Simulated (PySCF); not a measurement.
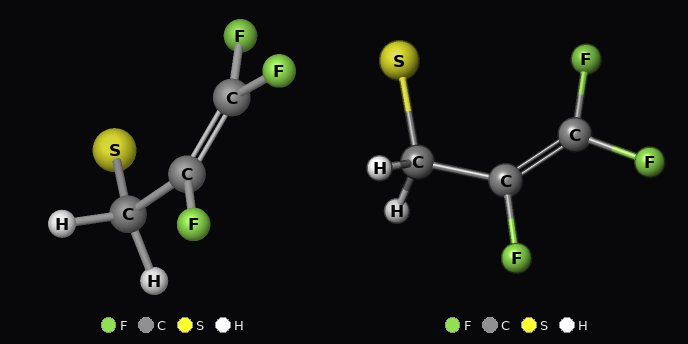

The same structure drawn twice, from different directions.

The species has charge −1 and is a spin singlet. Geometry: an image of a reaction path computed with GFN2-xTB, not a minimum.

Count the atoms of each element.

C3H2F3S(-), 9 atoms: 3 carbon, 2 hydrogen, 3 fluorine and 1 sulfur.

Name some functional groups or characteristic bonds that it holds.

Among them: alkene, C–F bond.

Describe its rings.

It has no ring.

Timing: the PBE0/pcSseg-1 NMR shielding run behind this (9 atoms in its input) took 8.8 s of wall time on one thread of Arm Neoverse V1, with a peak memory of 0.71 GiB. The host was shared, so the time is rough.
